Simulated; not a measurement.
# Sn3O: vibrations against volume

The task, for Sn3O: derive Grüneisen parameters.

Program: an electronic-structure code. Level of theory: DFT PBEsol, scalar-relativistic, plane waves, PAW. These are calculated values, not measurements.

4 further runs of the same task are left out: 4 set aside as unsound or not needed. Runs told in other sessions of the task aren't counted.

## 1. The structure to begin with

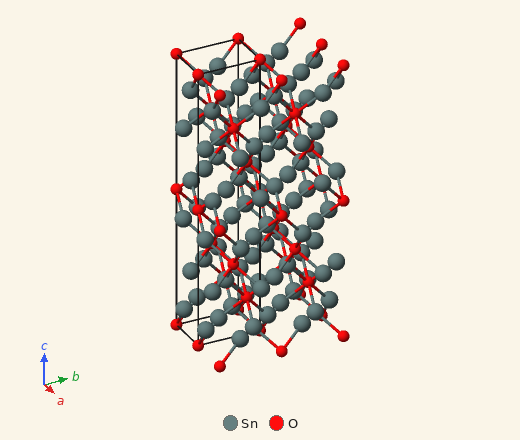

The starting structure, seen slightly off an axis (tin teal, oxygen red). 2×2×1 cells are drawn. Atoms on the faces are drawn again on the opposite ones. The cell drawn here is the conventional one.

Structure file:

```xyz
8
Lattice="2.8520 1.6466 6.1372 -2.8520 1.6466 6.1372 0.0000 -3.2932 6.1372" Properties=species:S:1:pos:R:3 pbc="T T T"
Sn   -0.9793   -1.6466    7.6715
Sn    1.9156   -0.0248    7.6715
Sn   -0.9363    1.6714    7.6715
Sn    0.9793    1.6466   10.7401
Sn   -1.9156    0.0248   10.7401
Sn    0.9363   -1.6714   10.7401
O     0.0000    0.0000    9.2058
O     0.0000    0.0000    0.0000
```

The cell was made up by rule, so the compound may not exist in this form.

It is the result of an earlier relaxation at this level (volume 21.62 Å³/atom; gap on the mesh: none (metal)).

It is a trial structure (swap of Zr by Sn in Zr3O), so another structure or a mixture of phases may lie lower.

## 2. The cell at 0.98 of its volume

input.yaml reads:

```yaml
crystal:
  lattice:
    - [2.8328246757, 1.6355320891, 6.0959859661]
    - [-2.8328246757, 1.6355320891, 6.0959859661]
    - [0.0, -3.2710641782, 6.0959859661]
  atoms:
    - { symbol: Sn, position: [0.0783062744, 0.4216937256, 0.75] }
    - { symbol: Sn, position: [0.75, 0.0783062744, 0.4216937256] }
    - { symbol: Sn, position: [0.4216937256, 0.75, 0.0783062744] }
    - { symbol: Sn, position: [0.9216937256, 0.5783062744, 0.25] }
    - { symbol: Sn, position: [0.25, 0.9216937256, 0.5783062744] }
    - { symbol: Sn, position: [0.5783062744, 0.25, 0.9216937256] }
    - { symbol: O, position: [0.5, 0.5, 0.5] }
    - { symbol: O, position: [0.0, 0.0, 0.0] }
basis:
  ecutwfc: 420
kpoints:
  mp_grid: { grid: [6, 6, 6] }
hamiltonian:
  xc: pbesol
scf:
  occupations: { method: fermi_dirac, width: 0.15 }
output:
  forces: true
  stress: true
  eigenvalues: true
relax:
  adjacent_minimum: "off"
  f_tol: 0.001
  max_steps: 60
  cell: { stress_tol: 0.01, fix: [volume] }
```

The run is started by

```bash
$ dft run input.yaml --threads 2 --pin off --max-ram 6144MiB --backend cpu --events-out ev --progress --plain --runs-dir out
```

Standard output:

```text
Warning: RAYON_NUM_THREADS=2 ignored (pool sized by the plan → 2); use --threads N
band count auto-derived: 59 (N_el = 96.0; filled up to band 48; 58 by the electrons, moments and atoms)
Engine: dft, aarch64-unknown-linux-gnu
Pseudopotentials: kind: paw
Pseudopotential: Sn, paw, valence charge 14, recommended cutoff 420 eV (normal), Sn.paw
Pseudopotential: O, paw, valence charge 6, recommended cutoff 420 eV (normal), O.paw
Functional definition: PBEsol
  exchange = pbesol_x
  correlation = pbesol_c
Crystal: 8 atoms, lattice volume = 169.463 Å³
Basis set: ecut = 420 eV, 3285 PW (Γ), exchange–correlation on 96×96×96 points (8 copies of the dense FFT grid, shifted against one another)
Bands: 59, of which v1, the nominal top of the filled ones, is band 48 counted from 1 (47 counted from 0)
Symmetry: 12 space group operations
Space group: R-3c (ITA 167), of the structure as read, at distance tolerance 5.5e-5 Å
k-points: 32 of 216
Non-local potential: Sn, projectors of the file, l = 0: 2, l = 1: 2, l = 2: 2, l = 3: 2
Non-local potential: O, projectors of the file, l = 0: 2, l = 1: 2, l = 2: 1
PAW form: soft (Blöchl's): semilocal exchange-correlation on the pseudo side does not see the compensation charge
PAW frozen core: Sn, regenerated for the run's functional, and the local potential with it (the file was generated under x = pbe(κ = 0.804, μ = 0.2195149727645171), c = pbe(β = 0.06672455060314922))
PAW frozen core: O, regenerated for the run's functional, and the local potential with it (the file was generated under x = pbe(κ = 0.804, μ = 0.2195149727645171), c = pbe(β = 0.06672455060314922))
PAW one-centre angular grid: Sn, 590 points (default); XC on 64 Gauss nodes
PAW one-centre angular grid: O, 110 points (default); XC on 64 Gauss nodes
Initial density: superposition of atomic densities (neutral atoms: chi_scale 0, normalization atom), corrected by the library's trained network
Initial wavefunctions: pseudopotential atomic-orbital guess
Functional: x = pbesol(κ = 0.804, μ = 0.12345679012345678), c = pbesol(β = 0.046)
SCF iter   1: F=—  HF=-36817.703730 eV  |F-HF|=—  |Δ(HF+E_count)|=         —  Δρ=1.48e-2  dr2=4.67e-1  ethr=1.77e-3  ⟨swp⟩=7.6  Hψ=7733  notcnv=0
preconditioner: auto → Kerker (q_TF=auto, 2.482 Å⁻¹)  [metal: Δε(μ)=0.026 eV  Ē_g=18.497 eV  σ=0.150 eV  W_gap=0.04  n_scr=46 (ndim 8)  ℏωp=27.9 eV  f_vac=0.000  D(μ)=4.10/eV (n_scr^D=22)]
SCF iter   2: F=—  HF=-36817.642045 eV  |F-HF|=—  |Δ(HF+E_count)|=   6.17e-2  Δρ=6.24e-3  dr2=1.10e-1  ethr=4.87e-4  ⟨swp⟩=1.1  Hψ=2180  notcnv=0
SCF iter   3: F=—  HF=-36817.624304 eV  |F-HF|=—  |Δ(HF+E_count)|=   1.77e-2  Δρ=1.17e-3  dr2=5.08e-3  ethr=1.15e-4  ⟨swp⟩=2.0  Hψ=2162  notcnv=0
SCF iter   4: F=—  HF=-36817.622741 eV  |F-HF|=—  |Δ(HF+E_count)|=   1.56e-3  Δρ=2.77e-4  dr2=1.37e-4  ethr=5.29e-6  ⟨swp⟩=2.0  Hψ=2315  notcnv=0
SCF iter   5: F=—  HF=-36817.622734 eV  |F-HF|=—  |Δ(HF+E_count)|=   7.39e-6  Δρ=9.22e-5  dr2=1.74e-5  ethr=1.43e-7  ⟨swp⟩=2.9  Hψ=3763  notcnv=0
SCF iter   6: F=—  HF=-36817.622776 eV  |F-HF|=—  |Δ(HF+E_count)|=   4.25e-5  Δρ=2.10e-5  dr2=8.83e-7  ethr=1.82e-8  ⟨swp⟩=2.9  Hψ=3668  notcnv=0
SCF iter   7: F=—  HF=-36817.622776 eV  |F-HF|=—  |Δ(HF+E_count)|=   2.39e-7  Δρ=7.22e-6  dr2=1.02e-7  ethr=1.04e-10  ⟨swp⟩=7.9  Hψ=8267  notcnv=0
SCF iter   8: F=-36817.622776 eV  HF=-36817.622776 eV  |F-HF|=2.81e-9  |Δ(HF+E_count)|=   1.62e-8  Δρ=1.65e-6  dr2=5.90e-9  ethr=1.04e-10  ⟨swp⟩=4.2  Hψ=5663  notcnv=0
SCF 1 converged in 8 iterations: F = -36817.622776 eV  dr2 = 5.90e-9
relax step   1: F+E_penalty+E_count = -36817.62277571 eV  Δ(F+E_penalty+E_count) = +0.000e0 eV  max|allowed force component| = 4.861e-2 eV/Å  Δτ_max = 0.0000 Å  P = +1.458 GPa  Ω = 169.463 Å³  fix = [volume]  reactions: volume +1.458 GPa  (8 SCF iters, dr2 threshold 1.00e-7 eV, accepted)
Basis set: ecut = 420 eV, 3297 PW (Γ), exchange–correlation on 96×96×96 points (8 copies of the dense FFT grid, shifted against one another)
Initial density: handed on by an earlier stage of this run
Initial wavefunctions: those handed on with the density
iter 1 solved again at ethr=5.74e-6 eV; its pass at ethr=3.10e-3 eV (dr2=5.51e-3 eV) is discarded
SCF iter   1: F=—  HF=-36817.619646 eV  |F-HF|=—  |Δ(HF+E_count)|=         —  Δρ=1.61e-3  dr2=5.66e-3  ethr=5.74e-6  ⟨swp⟩=2.1  Hψ=8003  notcnv=0
preconditioner: auto → Kerker (q_TF=auto, 2.482 Å⁻¹)  [metal: Δε(μ)=0.013 eV  Ē_g=18.549 eV  σ=0.150 eV  W_gap=0.02  n_scr=46 (ndim 8)  ℏωp=27.9 eV  f_vac=0.000  D(μ)=4.07/eV (n_scr^D=22)]
SCF iter   2: F=—  HF=-36817.618771 eV  |F-HF|=—  |Δ(HF+E_count)|=   8.76e-4  Δρ=7.67e-4  dr2=1.56e-3  ethr=5.74e-6  ⟨swp⟩=1.0  Hψ=1888  notcnv=0
SCF iter   3: F=—  HF=-36817.618482 eV  |F-HF|=—  |Δ(HF+E_count)|=   2.89e-4  Δρ=1.62e-4  dr2=7.87e-5  ethr=1.63e-6  ⟨swp⟩=2.1  Hψ=2258  notcnv=0
SCF iter   4: F=—  HF=-36817.618513 eV  |F-HF|=—  |Δ(HF+E_count)|=   3.10e-5  Δρ=5.15e-5  dr2=4.65e-6  ethr=8.20e-8  ⟨swp⟩=2.0  Hψ=2427  notcnv=0
SCF iter   5: F=—  HF=-36817.618512 eV  |F-HF|=—  |Δ(HF+E_count)|=   1.06e-6  Δρ=1.31e-5  dr2=2.85e-7  ethr=4.85e-9  ⟨swp⟩=2.3  Hψ=3362  notcnv=0
SCF iter   6: F=-36817.618512 eV  HF=-36817.618512 eV  |F-HF|=2.58e-9  |Δ(HF+E_count)|=   2.38e-8  Δρ=3.43e-6  dr2=1.69e-8  ethr=1.54e-10  ⟨swp⟩=6.9  Hψ=7053  notcnv=0
SCF 2 converged in 6 iterations: F = -36817.618512 eV  dr2 = 1.69e-8
relax step   2: F+E_penalty+E_count = -36817.61851187 eV  Δ(F+E_penalty+E_count) = +4.264e-3 eV  max|allowed force component| = 1.084e-1 eV/Å  Δτ_max = 0.0271 Å  P = +1.118 GPa  Ω = 169.463 Å³  fix = [volume]  (6 SCF iters, dr2 threshold 1.48e-7 eV, rejected (line search))
iter 1 solved again at ethr=1.86e-6 eV; its pass at ethr=3.10e-3 eV (dr2=1.79e-3 eV) is discarded
SCF iter   1: F=—  HF=-36817.624850 eV  |F-HF|=—  |Δ(HF+E_count)|=         —  Δρ=9.64e-4  dr2=1.82e-3  ethr=1.86e-6  ⟨swp⟩=2.4  Hψ=8790  notcnv=0
preconditioner: auto → Kerker (q_TF=auto, 2.482 Å⁻¹)  [metal: Δε(μ)=0.055 eV  Ē_g=18.562 eV  σ=0.150 eV  W_gap=0.09  n_scr=46 (ndim 8)  ℏωp=27.9 eV  f_vac=0.000  D(μ)=4.13/eV (n_scr^D=22)]
SCF iter   2: F=—  HF=-36817.624559 eV  |F-HF|=—  |Δ(HF+E_count)|=   2.91e-4  Δρ=4.38e-4  dr2=4.34e-4  ethr=1.86e-6  ⟨swp⟩=1.0  Hψ=1888  notcnv=0
SCF iter   3: F=—  HF=-36817.624476 eV  |F-HF|=—  |Δ(HF+E_count)|=   8.29e-5  Δρ=1.02e-4  dr2=3.22e-5  ethr=4.53e-7  ⟨swp⟩=2.1  Hψ=2100  notcnv=0
SCF iter   4: F=—  HF=-36817.624471 eV  |F-HF|=—  |Δ(HF+E_count)|=   5.02e-6  Δρ=2.91e-5  dr2=1.61e-6  ethr=3.35e-8  ⟨swp⟩=3.0  Hψ=3738  notcnv=0
SCF iter   5: F=—  HF=-36817.624512 eV  |F-HF|=—  |Δ(HF+E_count)|=   4.17e-5  Δρ=8.85e-6  dr2=1.22e-7  ethr=1.67e-9  ⟨swp⟩=2.9  Hψ=3602  notcnv=0
SCF iter   6: F=—  HF=-36817.624512 eV  |F-HF|=—  |Δ(HF+E_count)|=  1.02e-10  Δρ=1.89e-6  dr2=6.03e-9  ethr=1.27e-10  ⟨swp⟩=2.9  Hψ=3575  notcnv=0
SCF iter   7: F=—  HF=-36817.624512 eV  |F-HF|=—  |Δ(HF+E_count)|=  1.67e-10  Δρ=2.94e-7  dr2=1.20e-10  ethr=6.28e-12  ⟨swp⟩=2.7  Hψ=3616  notcnv=0
SCF iter   8: F=—  HF=-36817.624512 eV  |F-HF|=—  |Δ(HF+E_count)|=  4.37e-11  Δρ=6.82e-8  dr2=8.91e-12  ethr=1.00e-12  ⟨swp⟩=1.0  Hψ=1888  notcnv=0
SCF iter   9: F=-36817.624512 eV  HF=-36817.624512 eV  |F-HF|=7.28e-12  |Δ(HF+E_count)|=  7.28e-12  Δρ=1.94e-8  dr2=5.19e-13  ethr=1.00e-12  ⟨swp⟩=6.0  Hψ=7441  notcnv=0
SCF 3 converged in 9 iterations: F = -36817.624512 eV  dr2 = 5.19e-13
relax step   3: F+E_penalty+E_count = -36817.62451235 eV  Δ(F+E_penalty+E_count) = -1.737e-3 eV  max|allowed force component| = 1.136e-3 eV/Å  Δτ_max = 0.0104 Å  P = +1.315 GPa  Ω = 169.463 Å³  fix = [volume]  reactions: volume +1.315 GPa  (9 SCF iters, accepted)
[... 11 lines left out ...]
relax step   4: F+E_penalty+E_count = -36817.62461164 eV  Δ(F+E_penalty+E_count) = -9.929e-5 eV  max|allowed force component| = 1.175e-3 eV/Å  Δτ_max = 0.0016 Å  P = +1.292 GPa  Ω = 169.463 Å³  energy of the carried Pulay correction = -3.255e-17 eV  fix = [volume]  reactions: volume +1.292 GPa  (6 SCF iters, dr2 threshold 7.39e-9 eV, accepted)
[... 11 lines left out ...]
relax step   5: F+E_penalty+E_count = -36817.62461833 eV  Δ(F+E_penalty+E_count) = -6.696e-6 eV  max|allowed force component| = 1.315e-5 eV/Å  Δτ_max = 0.0001 Å  P = +1.290 GPa  Ω = 169.463 Å³  energy of the carried Pulay correction = -9.764e-17 eV  fix = [volume]  reactions: volume +1.290 GPa  (6 SCF iters, dr2 threshold 6.85e-10 eV, accepted)
[... 16 lines left out ...]
relax step   6: F+E_penalty+E_count = -36817.62461917 eV  Δ(F+E_penalty+E_count) = -8.376e-7 eV  max|allowed force component| = 1.337e-5 eV/Å  Δτ_max = 0.0000 Å  P = +1.290 GPa  Ω = 169.463 Å³  fix = [volume]  reactions: volume +1.290 GPa  stress off target by 1.82e-2 GPa on what of the cell is left free  SCF on the basis re-selected at this cell (its energy is not comparable with the rows above)  (9 SCF iters)
[... 10 lines left out ...]
relax step   7: F+E_penalty+E_count = -36817.62462516 eV  Δ(F+E_penalty+E_count) = -5.990e-6 eV  max|allowed force component| = 6.368e-5 eV/Å  Δτ_max = 0.0005 Å  P = +1.283 GPa  Ω = 169.463 Å³  energy of the carried Pulay correction = -5.090e-6 eV  fix = [volume]  reactions: volume +1.283 GPa  (6 SCF iters, dr2 threshold 8.30e-10 eV, accepted)
iter 1 solved again at ethr=3.98e-8 eV; its pass at ethr=3.10e-3 eV (dr2=3.82e-5 eV) is discarded
SCF iter   1: F=—  HF=-36817.624597 eV  |F-HF|=—  |Δ(HF+E_count)|=         —  Δρ=3.37e-6  dr2=3.21e-9  ethr=3.98e-8  ⟨swp⟩=4.1  Hψ=13068  notcnv=0
eigensolver tolerance schedule: the retry pair's looser diagonalisation over-reported the residual by 11874.27 of it (diagonalisation noise at 0.18 of the residual, at the tolerance the schedule requests for it); recorded, not acted on — ethr = c·dr2/N_el stays at c = 1.0e-1
SCF iter   2: F=—  HF=-36817.624641 eV  |F-HF|=—  |Δ(HF+E_count)|=   4.35e-5  Δρ=1.71e-6  dr2=6.59e-10  ethr=3.35e-12  ⟨swp⟩=3.8  Hψ=4743  notcnv=0
SCF iter   3: F=—  HF=-36817.624641 eV  |F-HF|=—  |Δ(HF+E_count)|=   1.78e-9  Δρ=5.41e-7  dr2=6.24e-11  ethr=1.00e-12  ⟨swp⟩=2.0  Hψ=2359  notcnv=0
SCF iter   4: F=—  HF=-36817.624641 eV  |F-HF|=—  |Δ(HF+E_count)|=  2.33e-10  Δρ=4.95e-8  dr2=4.78e-12  ethr=1.00e-12  ⟨swp⟩=1.0  Hψ=1888  notcnv=0
iter 5 did not close the SCF: its close was put off for the readings that it lacked (scf_convergence_deferred on its scf_iter line)
SCF iter   5: F=-36817.624641 eV  HF=-36817.624641 eV  |F-HF|=7.28e-12  |Δ(HF+E_count)|=  7.28e-12  Δρ=1.63e-8  dr2=8.37e-13  ethr=1.00e-12  ⟨swp⟩=1.0  Hψ=1888  notcnv=0
iter 6 did not close the SCF: its close was put off for the readings that it lacked (scf_convergence_deferred on its scf_iter line)
SCF iter   6: F=-36817.624641 eV  HF=-36817.624641 eV  |F-HF|=2.18e-11  |Δ(HF+E_count)|=  7.28e-12  Δρ=7.38e-9  dr2=1.40e-13  ethr=1.00e-12  ⟨swp⟩=1.0  Hψ=1888  notcnv=0
iter 7 did not close the SCF: its close was put off for the readings that it lacked (scf_convergence_deferred on its scf_iter line)
SCF iter   7: F=-36817.624641 eV  HF=-36817.624641 eV  |F-HF|=7.28e-12  |Δ(HF+E_count)|=  7.28e-12  Δρ=2.40e-9  dr2=1.50e-14  ethr=1.00e-12  ⟨swp⟩=1.0  Hψ=1888  notcnv=0
iter 8 did not close the SCF: its close was put off for the readings that it lacked (scf_convergence_deferred on its scf_iter line)
SCF iter   8: F=-36817.624641 eV  HF=-36817.624641 eV  |F-HF|=7.28e-12  |Δ(HF+E_count)|=    0.00e0  Δρ=9.93e-10  dr2=2.30e-15  ethr=1.00e-12  ⟨swp⟩=1.0  Hψ=1888  notcnv=0
SCF iter   9: F=-36817.624641 eV  HF=-36817.624641 eV  |F-HF|=7.28e-12  |Δ(HF+E_count)|=  1.46e-11  Δρ=2.85e-10  dr2=1.25e-16  ethr=1.00e-12  ⟨swp⟩=2.9  Hψ=5362  notcnv=0
SCF 8 converged in 9 iterations: F = -36817.624641 eV  dr2 = 1.25e-16
relax step   8: F+E_penalty+E_count = -36817.62464079 eV  Δ(F+E_penalty+E_count) = -1.563e-5 eV  max|allowed force component| = 6.275e-5 eV/Å  Δτ_max = 0.0000 Å  P = +1.283 GPa  Ω = 169.463 Å³  fix = [volume]  reactions: volume +1.283 GPa  stress off target by 1.79e-3 GPa on what of the cell is left free  SCF on the basis re-selected at this cell (its energy is not comparable with the rows above)  (9 SCF iters)
basis re-selected at this cell: Δ(F+E_penalty+E_count) = -1.563e-5 eV, ΔP = -0.000 GPa vs the last step (what re-selecting the basis moved, of the pressure what is left beyond the Pulay correction that the steps carried, after the strain that the cell walked since its last selection, with what the two solves' SCF thresholds leave and, on support functions, any second-order correction that the steps lacked; it is no measure of the basis error at this ecutwfc). This SCF's stress stands 1.79e-3 GPa from its target on what of the cell is left free (relax.cell.stress_tol is 1.00e-2 GPa) and its largest allowed force component is 6.27e-5 eV/Å (relax.f_tol is 1.00e-3 eV/Å): within both
SCF converged after 9 iterations
Free energy (F): -36817.624641 eV
Harris-Foulkes:  -36817.624641 eV  (|F-HF|=7.28e-12)
Internal energy: -36817.320998 eV  (E = F + TS)
E sigma→0 (E₀):  -36817.472820 eV
Entropy (-TS):   -0.303642 eV (-37.955 meV/atom)
Fermi energy:    11.251191 eV
--- Per-component energies (eV) ---
  E_band       = -438.306526
  E_kinetic    = 1468.007496
  E_local      = -5469.062238  (includes V_loc(G=0)·N_el)
  E_nonlocal   = -88.333033
  E_hartree    = 3301.567413
  E_xc         = -2425.555444
  E_vxc        = -772.913722  (∫ρ·V_xc dr)
  E_paw        = -24682.461201  (= ΣΔE_a)
  E_vpaw       = -2179.144523  (= ΣTr[D̂ρ^β])
  E_aug_tail   = 0.004668  (compensation charges beyond the density's cutoff)
  E_ewald      = -8923.268274
  E_core_change = 1.779614  (= ΣΔE_core)
  E_smearing   = -0.303642  (= −TS)
  E_closure    = -0.000000  (closes the sum)
  Σ components = -36817.624641   (vs F -36817.624641, Δ=0.00e0)
--- Forces (eV/Å), atoms counted from 1 ---
  atom   1  Sn    -0.00006275    -0.00000000     0.00000000
  atom   2  Sn     0.00003137    -0.00005434     0.00000000
  atom   3  Sn     0.00003137     0.00005434    -0.00000000
  atom   4  Sn     0.00006275     0.00000000    -0.00000000
  atom   5  Sn    -0.00003137     0.00005434    -0.00000000
  atom   6  Sn    -0.00003137    -0.00005434     0.00000000
  atom   7  O     -0.00000000     0.00000000     0.00000000
  atom   8  O      0.00000000     0.00000000    -0.00000000
  max |Σ_I F_I| component: 1.62e-17 eV/Å
--- Stress (GPa, compression-positive) ---
        1.283550       0.000000      -0.000000
        0.000000       1.283550      -0.000000
       -0.000000      -0.000000       1.280859
  P = ⅓ Tr σ = 1.2827 GPa (12.827 kbar)
--- Band table (eV; the first three rows and the last of 32) ---
  k-point 0: bands = ["-10.5310", "-10.4488", "-10.3939", "-10.3885", "-10.3885", "-10.3772", "-10.3623", "-10.3623", "-10.3545", "-10.3317", "-10.3317", "-10.3197", "-10.3197", "-10.3082", "-10.2926", "-10.2926", "-10.2815", "-10.2815", "-10.2648", "-10.2603", "-10.2592", "-10.2515", "-10.2468", "-10.2468", "-10.2396", "-10.2396", "-10.2373", "-10.2373", "-10.2021", "-10.2021", "-7.3811", "-7.2252", "1.4069", "2.2681", "4.2679", "4.2679", "5.6157", "5.6157", "5.7555", "6.0315", "6.0315", "7.0058", "7.2703", "8.8375", "8.8375", "10.0235", "10.0235", "10.7143", "10.9192", "11.7511", "11.7511", "12.2921", "12.5074", "13.9511", "13.9511", "15.6673", "15.6673", "16.4119", "17.8667"]
  k-point 1: bands = ["-10.5353", "-10.4687", "-10.3969", "-10.3851", "-10.3758", "-10.3746", "-10.3620", "-10.3612", "-10.3500", "-10.3483", "-10.3352", "-10.3242", "-10.3224", "-10.3163", "-10.3163", "-10.2994", "-10.2870", "-10.2825", "-10.2751", "-10.2667", "-10.2624", "-10.2614", "-10.2397", "-10.2368", "-10.2284", "-10.2208", "-10.2151", "-10.2115", "-10.2029", "-10.1873", "-7.3666", "-7.2309", "1.4572", "2.4044", "3.8527", "4.1979", "4.9964", "5.0841", "5.8413", "6.0708", "6.6687", "7.3290", "7.9580", "8.7939", "8.9837", "9.1930", "10.1346", "10.8575", "11.2355", "11.2390", "12.5356", "12.6712", "13.5684", "13.7675", "14.1192", "15.2825", "15.4418", "16.6110", "16.8255"]
  k-point 2: bands = ["-10.5380", "-10.5041", "-10.4124", "-10.4123", "-10.3846", "-10.3769", "-10.3705", "-10.3556", "-10.3537", "-10.3449", "-10.3423", "-10.3303", "-10.3176", "-10.3045", "-10.3018", "-10.2898", "-10.2893", "-10.2845", "-10.2779", "-10.2675", "-10.2656", "-10.2600", "-10.2484", "-10.2347", "-10.2198", "-10.2099", "-10.2019", "-10.1838", "-10.1810", "-10.1775", "-7.3297", "-7.2505", "1.6666", "2.7563", "2.9846", "4.1199", "4.2352", "4.4990", "6.1507", "6.4092", "7.4198", "7.8537", "7.9407", "8.5515", "8.5756", "9.1389", "10.1956", "11.3898", "11.7440", "12.2610", "12.4752", "13.7882", "13.8654", "14.0465", "14.7909", "15.2618", "15.4996", "16.1738", "16.2237"]
  k-point 31: bands = ["-10.5127", "-10.5127", "-10.3846", "-10.3846", "-10.3745", "-10.3745", "-10.3745", "-10.3745", "-10.3182", "-10.3182", "-10.3182", "-10.3182", "-10.3023", "-10.3023", "-10.2866", "-10.2866", "-10.2866", "-10.2866", "-10.2735", "-10.2735", "-10.2514", "-10.2514", "-10.2514", "-10.2514", "-10.2483", "-10.2483", "-10.2206", "-10.2206", "-10.2206", "-10.2206", "-7.3047", "-7.3047", "1.6633", "1.6633", "4.5475", "4.5475", "4.5475", "4.5475", "6.5195", "6.5195", "8.0013", "8.0013", "8.0013", "8.0013", "9.4069", "9.4069", "10.5274", "10.5274", "10.5690", "10.5690", "10.5690", "10.5690", "14.3401", "14.3401", "14.3401", "14.3401", "14.9019", "14.9019", "18.4824"]
--- Relaxed structure (6 steps of the walk, 5 accepted, 2 SCFs on fresh bases) ---
  F+E_penalty+E_count = -36817.62464079 eV   max|allowed force component| = 6.275e-5 eV/Å   (the final SCF, on the basis selected at the relaxed cell)
  cell:  # Å, volume = 169.4626 Å³
    - [2.841607776511182, 1.6406030147000648, 6.0583601446139035]
    - [-2.841607776511182, 1.6406030147000648, 6.0583601446139035]
    - [-7.382455092138317e-34, -3.2812060294001295, 6.0583601446139035]
  atoms:
    - { symbol: Sn, position: [0.07608267167201693, 0.4239173283279831, 0.75] }
    - { symbol: Sn, position: [0.75, 0.07608267167201682, 0.4239173283279831] }
    - { symbol: Sn, position: [0.42391732832798323, 0.75, 0.07608267167201677] }
    - { symbol: Sn, position: [0.9239173283279831, 0.5760826716720169, 0.25000000000000006] }
    - { symbol: Sn, position: [0.2499999999999999, 0.923917328327983, 0.5760826716720169] }
    - { symbol: Sn, position: [0.5760826716720169, 0.24999999999999994, 0.923917328327983] }
    - { symbol: O, position: [0.5, 0.5, 0.5] }
    - { symbol: O, position: [-9.131682984867602e-20, 4.712317243622502e-20, 4.419365741245099e-20] }
```

Run time: 81 s. Hardware: 2 threads of Arm Neoverse V2, shared host; peak memory 0.63 GiB.

Relaxation path:

| step | energy from step 1 (eV/cell) | largest force component (eV/Å) | pressure (GPa) | volume (Å³) |
| --- | --- | --- | --- | --- |
| 1 | 0.0000 | 0.0486 | 1.46 | 169.46 |
| 2 | 0.0043 | 0.1084 | 1.12 | 169.46 |
| 3 | -0.0017 | 0.0011 | 1.31 | 169.46 |
| 4 | -0.0018 | 0.0012 | 1.29 | 169.46 |
| 5 | -0.0018 | 0.0000 | 1.29 | 169.46 |
| 6 | -0.0018 | 0.0000 | 1.29 | 169.46 |
| 7 | -0.0018 | 0.0001 | 1.28 | 169.46 |
| 8 | -0.0019 | 0.0001 | 1.28 | 169.46 |

Step 1 is the start. Steps 6, 8 each repeat the geometry before them on a plane-wave basis chosen anew, so the energy can jump there without any move. Step 2 was tried and not accepted.

Lengths and angles in the start's conventional setting:

|  | before | after | change |
| --- | --- | --- | --- |
| a (Å) | 5.666 | 5.683 | +0.3 % |
| b (Å) | 5.666 | 5.683 | +0.3 % |
| c (Å) | 18.288 | 18.175 | -0.6 % |
| volume (Å³/atom) | 21.18 | 21.18 | 0.0 % |
| shortest distance (Å) | 2.438 | 2.442 | +0.2 % |
| space group (0.01 Å) | R-3c | R-3c | same |

Forces and stress were held to the start's 12 operations: a distortion of lower symmetry was not tested.

(Continued in part 2 of 4.)
